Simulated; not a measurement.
# GeSe (model cell, started as NiAs type): following an unstable mode, part 2 of 3

Which phase does GeSe (model cell, started as NiAs type) fall into along its unstable mode, and how much energy does it gain?

DFT PBEsol, scalar-relativistic, plane waves, PAW; PAW set soft_1.

So far, highest frequency on the path or at a solved wavevector (cm⁻¹): step 2 (phonons on a q mesh) 208. Also lowest frequency on the path (cm⁻¹): step 2 -90.3.

The structure was built from a prototype and need not be the compound's stable phase.

## 5. Energy along the mode, all amplitudes (two of the runs are shown above)

An imaginary frequency means negative curvature, so the energy should fall and then rise again as anharmonic terms take over.

This step gave:

```yaml
depth_at_the_lowest_point_sampled: 9.59 meV/atom
largest_atomic_shift_at_that_point: 0.14 Å
```

The energy from the parent by largest atomic shift:

| largest atomic shift (Å) | energy from the parent (meV/atom) |
| --- | --- |
| 0.0000 | 0 |
| 0.0400 | -1.59 |
| 0.0800 | -5.43 |
| 0.1400 | -9.59 |
| 0.2200 | 9.6 |

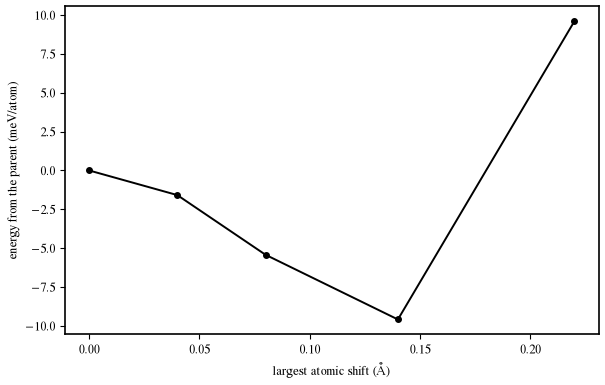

Energy from the parent, plotted against largest atomic shift.

Displacement at unit largest shift by atom:

| atom | x (Å) | y (Å) | z (Å) | size |
| --- | --- | --- | --- | --- |
| Ge1 | 0.00 | 0.00 | 1.00 | 1.00 |
| Ge2 | 0.00 | 0.00 | 1.00 | 1.00 |
| Se3 | 0.00 | 0.00 | -0.92 | 0.92 |
| Se4 | 0.00 | 0.00 | -0.92 | 0.92 |

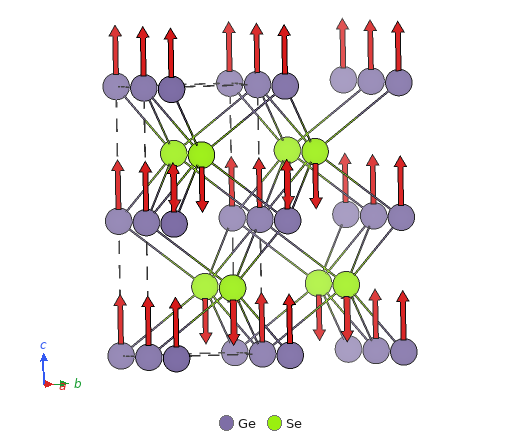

Displacement at unit largest shift as arrows, the longest 1 Å. Bonds to atoms that aren't drawn are left out. 2×2×1 cells are drawn. Some periodic images of atoms are drawn too.

The lowest of the steps tried is at 0.14 Å, 9.59 meV/atom below the parent; the bottom of the well need not coincide with a step.

## 6. Relaxation from the frozen mode

Starting from the lowest point found, all atoms and the cell are let go, so that strain and other modes of the same symmetry can join in.

File input.yaml:

```yaml
crystal:
  lattice:
    - [3.8334264189, -2.801e-06, 0.0]
    - [-1.9167107837, 3.3198460628, 0.0]
    - [0.0, 0.0, 6.892626447]
  atoms:
    - { symbol: Ge, position: [0.0, 0.0, 0.0203115606] }
    - { symbol: Ge, position: [0.0, 0.0, 0.5203115606] }
    - { symbol: Se, position: [0.3333333333, 0.6666666667, 0.2313193622] }
    - { symbol: Se, position: [0.6666666667, 0.3333333333, 0.7313193622] }
kpoints:
  mp_grid: { grid: [12, 12, 8] }
hamiltonian:
  xc: pbesol
  pseudopotentials: { kind: paw, paw: { folder: soft_1 }, xc_functional: pbe }
scf:
  occupations: { method: methfessel_paxton, width: 0.2 }
output:
  forces: true
  stress: true
  eigenvalues: true
relax:
  adjacent_minimum: "off"
  f_tol: 0.002
  max_steps: 120
  cell: { stress_tol: 0.03 }
```

Started as:

```console
dft run input.yaml --threads 4 --pin off --max-ram 10240MiB --backend cpu --events-out ev --progress --plain --runs-dir out
```

Numbers of over 12 decimals in the logs are rounded to 6 here.

The program printed:

```text
[...]
Crystal: 4 atoms, lattice volume = 87.718 Å³
Basis set: ecut = 420 eV, 1703 PW (Γ), exchange–correlation on 54×54×96 points (8 copies of the dense FFT grid, shifted against one another)
Bands: 36, of which v1, the nominal top of the filled ones, is band 30 counted from 1 (29 counted from 0)
Symmetry: 12 space group operations
[...]
k-points: 95 of 1152 (time reversal used)
[...]
SCF iter   1: F=—  HF=-19356.540858 eV  |F-HF|=—  |Δ(HF+E_count)|=         —  Δρ=3.23e-2  dr2=1.17e0  ethr=3.10e-3  ⟨swp⟩=5.5  Hψ=11589  notcnv=0
[...]
SCF iter   9: F=-19356.135826 eV  HF=-19356.135826 eV  |F-HF|=7.48e-9  |Δ(HF+E_count)|=   3.26e-7  S|Δr|=    0.00e0  Δρ=5.21e-6  dr2=3.26e-8  ethr=1.67e-10  ⟨swp⟩=8.3  Hψ=15991  notcnv=0
SCF 1 converged in 9 iterations: F = -19356.135826 eV  dr2 = 3.26e-8
[...]
relax step   1: F+E_penalty+E_count = -19356.13582592 eV  Δ(F+E_penalty+E_count) = +0.000e0 eV  max|allowed force component| = 7.172e-3 eV/Å  Δτ_max = 0.0000 Å  P = +2.004 GPa  Ω = 87.718 Å³  (9 SCF iters, dr2 threshold 1.00e-7 eV, accepted)
Crystal: 4 atoms, lattice volume = 93.455 Å³
Basis set: ecut = 420 eV, 1837 PW (Γ), exchange–correlation on 54×54×96 points (8 copies of the dense FFT grid, shifted against one another)
[...]
SCF iter   7: F=-19356.170901 eV  HF=-19356.170901 eV  |F-HF|=9.17e-8  |Δ(HF+E_count)|=   7.86e-7  S|Δr|=    0.00e0  Δρ=1.56e-5  dr2=3.09e-7  ethr=6.67e-10  ⟨swp⟩=5.9  Hψ=15743  notcnv=0
SCF 2 converged in 7 iterations: F = -19356.170901 eV  dr2 = 3.09e-7
relax step   2: F+E_penalty+E_count = -19356.17090115 eV  Δ(F+E_penalty+E_count) = -3.508e-2 eV  max|allowed force component| = 2.047e-1 eV/Å  Δτ_max = 0.0264 Å  P = -1.440 GPa  Ω = 93.455 Å³  energy of the carried Pulay correction = -7.511e-4 eV  (7 SCF iters, dr2 threshold 4.00e-7 eV, accepted)
Crystal: 4 atoms, lattice volume = 92.419 Å³
Basis set: ecut = 420 eV, 1801 PW (Γ), exchange–correlation on 54×54×96 points (8 copies of the dense FFT grid, shifted against one another)
[...]
SCF iter   6: F=-19356.184668 eV  HF=-19356.184668 eV  |F-HF|=1.97e-7  |Δ(HF+E_count)|=   1.61e-7  S|Δr|=    0.00e0  Δρ=1.45e-5  dr2=2.13e-7  ethr=6.67e-10  ⟨swp⟩=6.5  Hψ=17092  notcnv=0
SCF 3 converged in 6 iterations: F = -19356.184668 eV  dr2 = 2.13e-7
relax step   3: F+E_penalty+E_count = -19356.18466780 eV  Δ(F+E_penalty+E_count) = -1.377e-2 eV  max|allowed force component| = 1.755e-1 eV/Å  Δτ_max = 0.0042 Å  P = -0.788 GPa  Ω = 92.419 Å³  energy of the carried Pulay correction = -6.190e-4 eV  (6 SCF iters, dr2 threshold 4.00e-7 eV, accepted)
[...]
relax step   4: F+E_penalty+E_count = -19356.20609832 eV  Δ(F+E_penalty+E_count) = -2.143e-2 eV  max|allowed force component| = 5.687e-2 eV/Å  Δτ_max = 0.0406 Å  P = +0.868 GPa  Ω = 91.578 Å³  energy of the carried Pulay correction = -5.106e-4 eV  (8 SCF iters, dr2 threshold 4.00e-7 eV, accepted)
[...]
relax step   5: F+E_penalty+E_count = -19356.20916984 eV  Δ(F+E_penalty+E_count) = -3.072e-3 eV  max|allowed force component| = 4.343e-3 eV/Å  Δτ_max = 0.0006 Å  P = +0.234 GPa  Ω = 92.503 Å³  energy of the carried Pulay correction = -6.299e-4 eV  (6 SCF iters, dr2 threshold 4.00e-7 eV, accepted)
[...]
relax step   6: F+E_penalty+E_count = -19356.20978503 eV  Δ(F+E_penalty+E_count) = -6.152e-4 eV  max|allowed force component| = 2.413e-3 eV/Å  Δτ_max = 0.0049 Å  P = +0.016 GPa  Ω = 93.135 Å³  energy of the carried Pulay correction = -7.106e-4 eV  (5 SCF iters, dr2 threshold 2.60e-7 eV, accepted)
[...]
relax step   7: F+E_penalty+E_count = -19356.20993081 eV  Δ(F+E_penalty+E_count) = -1.458e-4 eV  max|allowed force component| = 1.928e-3 eV/Å  Δτ_max = 0.0022 Å  P = +0.005 GPa  Ω = 93.250 Å³  energy of the carried Pulay correction = -7.251e-4 eV  (5 SCF iters, dr2 threshold 3.07e-8 eV, accepted)
[...]
relax step   8: F+E_penalty+E_count = -19356.21190641 eV  Δ(F+E_penalty+E_count) = -1.976e-3 eV  max|allowed force component| = 1.289e-3 eV/Å  Δτ_max = 0.0000 Å  P = +0.033 GPa  Ω = 93.250 Å³  stress off target by 1.02e-1 GPa  SCF on the basis re-selected at this cell (its energy is not comparable with the rows above)  (9 SCF iters)
[...]
relax step   9: F+E_penalty+E_count = -19356.21200452 eV  Δ(F+E_penalty+E_count) = -9.811e-5 eV  max|allowed force component| = 1.458e-4 eV/Å  Δτ_max = 0.0022 Å  P = +0.007 GPa  Ω = 93.399 Å³  energy of the carried Pulay correction = -2.041e-5 eV  (5 SCF iters, dr2 threshold 2.60e-8 eV, accepted)
[...]
SCF iter   6: F=-19356.212026 eV  HF=-19356.212026 eV  |F-HF|=3.64e-12  |Δ(HF+E_count)|=  4.00e-11  S|Δr|=    0.00e0  Δρ=8.69e-8  dr2=1.13e-11  ethr=1.00e-12  ⟨swp⟩=4.2  Hψ=14167  notcnv=0
SCF 10 converged in 6 iterations: F = -19356.212026 eV  dr2 = 1.13e-11
relax step  10: F+E_penalty+E_count = -19356.21202598 eV  Δ(F+E_penalty+E_count) = -2.145e-5 eV  max|allowed force component| = 1.669e-4 eV/Å  Δτ_max = 0.0000 Å  P = +0.007 GPa  Ω = 93.399 Å³  stress off target by 1.43e-2 GPa  SCF on the basis re-selected at this cell (its energy is not comparable with the rows above)  (6 SCF iters)
[...]
SCF converged after 6 iterations
[...]
Free energy (F): -19356.212026 eV
[...]
Internal energy: -19356.213723 eV  (E = F + TS)
E sigma→0 (E₀):  -19356.212450 eV
Entropy (-TS):   0.001697 eV (0.424 meV/atom)
Fermi energy:    8.801641 eV
[...]
--- Forces (eV/Å), atoms counted from 1 ---
  atom   1  Ge    -0.00000000    -0.00000000    -0.00016691
  atom   2  Ge     0.00000000     0.00000000    -0.00016691
  atom   3  Se    -0.00000000    -0.00000000     0.00016684
  atom   4  Se     0.00000000     0.00000000     0.00016684
  max |Σ_I F_I| component: 1.30e-7 eV/Å
--- Stress (GPa, compression-positive) ---
        0.003353      -0.000000       0.000000
       -0.000000       0.003353       0.000000
       -0.000000       0.000000       0.014308
  P = ⅓ Tr σ = 0.0070 GPa (0.070 kbar)
--- Band table (eV; the first three rows and the last of 95) ---
  k-point 0: bands = [... 26 lower, 6.7310, 6.9242, 6.9242, 8.7641, 10.1717, 11.1086, 11.2939, 11.2939, ... 2 higher]
  k-point 1: bands = [... 26 lower, 6.7386, 6.9172, 6.9172, 8.6239, 10.2738, 11.1113, 11.2940, 11.2940, ... 2 higher]
  k-point 2: bands = [... 26 lower, 6.7601, 6.8970, 6.8970, 8.2794, 10.4981, 11.1049, 11.2984, 11.2984, ... 2 higher]
  k-point 94: bands = [... 26 lower, 5.3782, 5.3782, 6.0188, 6.0188, 8.8834, 8.8834, 12.8666, 12.8666, ... 2 higher]
--- Relaxed structure (8 steps of the walk, 8 accepted, 2 SCFs on fresh bases) ---
  F+E_penalty+E_count = -19356.21202598 eV   max|allowed force component| = 1.669e-4 eV/Å   (the final SCF, on the basis selected at the relaxed cell)
  cell:  # Å, volume = 93.3989 Å³
    - [3.757941, -2.745851748998263e-6, 0]
    - [-1.878968, 3.254474, 0]
    - [0, 0, 7.636799]
  atoms:
    - { symbol: Ge, position: [0, 0, 0.031901] }
    - { symbol: Ge, position: [0, 0, 0.531901] }
    - { symbol: Se, position: [0.333333, 0.666667, 0.219730] }
    - { symbol: Se, position: [0.666667, 0.333333, 0.719730] }
```

Wall time 81 s (4 threads of Arm Neoverse V1, shared host); peak memory 0.54 GiB; 5.3 min of CPU time.

Relaxation path:

| step | energy less that of the first step (eV) | largest force component (eV/Å) | pressure (GPa) | volume (Å³) |
| --- | --- | --- | --- | --- |
| 1 | 0.0000 | 0.0072 | 2.00 | 87.72 |
| 2 | -0.0351 | 0.2047 | -1.44 | 93.45 |
| 3 | -0.0488 | 0.1755 | -0.79 | 92.42 |
| 4 | -0.0703 | 0.0569 | 0.87 | 91.58 |
| 5 | -0.0733 | 0.0043 | 0.23 | 92.50 |
| 6 | -0.0740 | 0.0024 | 0.02 | 93.14 |
| 7 | -0.0741 | 0.0019 | 0.01 | 93.25 |
| 8* | -0.0761 | 0.0013 | 0.03 | 93.25 |
| 9 | -0.0762 | 0.0001 | 0.01 | 93.40 |
| 10* | -0.0762 | 0.0002 | 0.01 | 93.40 |

Relaxation steps marked * repeat the geometry before them on a plane-wave basis chosen anew for their cell, so energy and pressure can jump there.

Forces are held to the 12 operations that the run works with; a distortion that breaks them can't arise in this run.

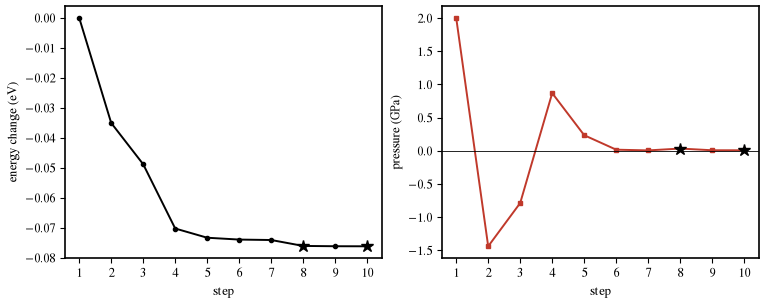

Energy and pressure along the relaxation. Stars mark steps on a basis chosen anew.

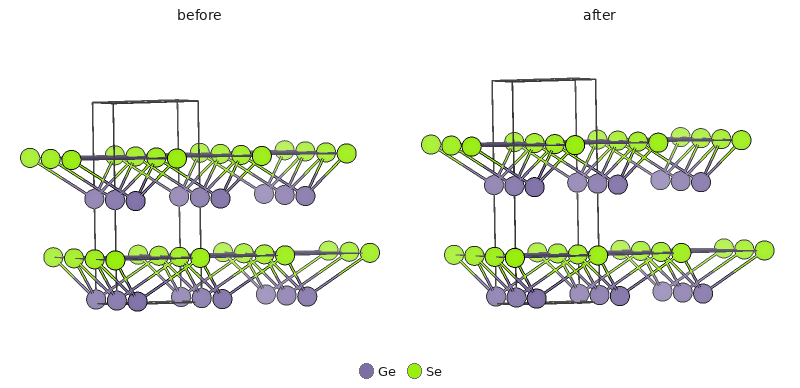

Before and after, at one scale.

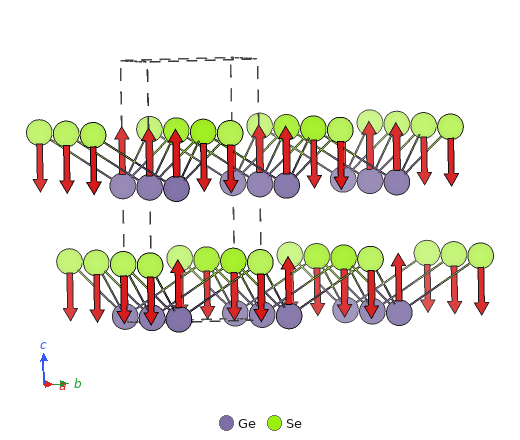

Displacements in the relaxation, exaggerated, measured against the changing cell; the longest in the cell stands for 0.09 Å. 2×2×1 cells are drawn. Some periodic images of atoms are drawn too.

| conventional cell, symmetrised | before | after | change |
| --- | --- | --- | --- |
| a (Å) | 3.833 | 3.758 | -2.0 % |
| b (Å) | 3.833 | 3.758 | -2.0 % |
| c (Å) | 6.893 | 7.637 | +10.8 % |
| volume (Å³/atom) | 21.93 | 23.35 | +6.5 % |

The atoms that moved most (Å, as changes of fractional coordinates times the final cell):

| atom | dx | dy | dz | length |
| --- | --- | --- | --- | --- |
| Se3 | 0.000 | 0.000 | -0.089 | 0.089 |
| Ge1 | 0.000 | 0.000 | 0.089 | 0.089 |
| Ge2 | 0.000 | 0.000 | 0.089 | 0.089 |
| Se4 | 0.000 | 0.000 | -0.089 | 0.089 |

Final coordinates:

```cif
data_structure
_symmetry_space_group_name_H-M 'P 1'
_symmetry_Int_Tables_number 1
_cell_length_a 3.7579
_cell_length_b 3.7579
_cell_length_c 7.6368
_cell_angle_alpha 90.000
_cell_angle_beta 90.000
_cell_angle_gamma 120.000
_cell_volume 93.40
loop_
_atom_site_label
_atom_site_type_symbol
_atom_site_fract_x
_atom_site_fract_y
_atom_site_fract_z
_atom_site_occupancy
Ge1 Ge 0.00000 0.00000 0.03190 1
Ge2 Ge 0.00000 0.00000 0.53190 1
Se3 Se 0.33333 0.66667 0.21973 1
Se4 Se 0.66667 0.33333 0.71973 1
```

Numbers from this step:

```yaml
pressure: 0.007005 GPa
volume_per_atom: 23.35 Å³
```

The distorted start has space group P6_3mc; the relaxation ends in P6_3mc.

## 7. The new phase in its own primitive cell

The relaxed structure is symmetrised, reduced to its primitive cell and relaxed tightly, as its phonons need.

input.yaml, the sections that differ from step 6:

```yaml
crystal:
  lattice:
    - [3.7579410103, 0.0, 0.0]
    - [-1.8789705051, 3.2544723808, 0.0]
    - [0.0, 0.0, 7.636799344]
  atoms:
    - { symbol: Ge, position: [0.0, 0.0, 0.0319006229] }
    - { symbol: Ge, position: [0.0, 0.0, 0.5319006229] }
    - { symbol: Se, position: [0.3333333333, 0.6666666667, 0.2197302999] }
    - { symbol: Se, position: [0.6666666667, 0.3333333333, 0.7197302999] }
kpoints:
  mp_grid: { grid: [15, 15, 6] }
relax:
  adjacent_minimum: "off"
  f_tol: 0.001
  max_steps: 60
  cell: { stress_tol: 0.01 }
# hamiltonian, scf, output: as in step 6
```

The program printed:

```text
[...]
Crystal: 4 atoms, lattice volume = 93.399 Å³
Basis set: ecut = 420 eV, 1813 PW (Γ), exchange–correlation on 54×54×108 points (8 copies of the dense FFT grid, shifted against one another)
Bands: 36, of which v1, the nominal top of the filled ones, is band 30 counted from 1 (29 counted from 0)
Symmetry: 12 space group operations
[...]
--- Relaxed structure (3 steps of the walk, 3 accepted, 1 SCFs on fresh bases) ---
[...]
cell:  # Å, volume = 93.4907 Å³
    - [3.759091, -2.8876313998284353e-11, 0]
    - [-1.879546, 3.255469, 0]
    - [0, 0, 7.639621]
  atoms:
    - { symbol: Ge, position: [0, 0, 0.032002] }
    - { symbol: Ge, position: [0, 0, 0.532002] }
    - { symbol: Se, position: [0.333333, 0.666667, 0.219629] }
    - { symbol: Se, position: [0.666667, 0.333333, 0.719629] }
[key lines of the parts left out:]
SCF converged after 5 iterations
Free energy (F): -19356.209418 eV
Fermi energy:    8.836062 eV
P = ⅓ Tr σ = -0.0014 GPa (-0.014 kbar)
```

It took 35 s on 4 threads; peak memory 0.58 GiB.

Little changed from the start: no atom moved by 0.005 Å and no cell edge by 0.1 %.

Numbers from this step:

| Property | Result |
| --- | --- |
| pressure | -0.001407 GPa |
| volume per atom | 23.37 Å³ |

The largest force component left is 0.30 meV/Å and the pressure is -0.001 GPa, within the tolerances set. The cell now holds 23.37 Å³/atom.

[end of part 2 of 3]

[Logs are printed without paths, hosts, clocks, repeated set-up lines and the standing remarks that a program may print on its own settings, such as how far it seeks lower states.]

[Hosts, paths, dates, database ids (printed as entryN), source tags and the programs' standing remarks are cut or masked in the printed files.]
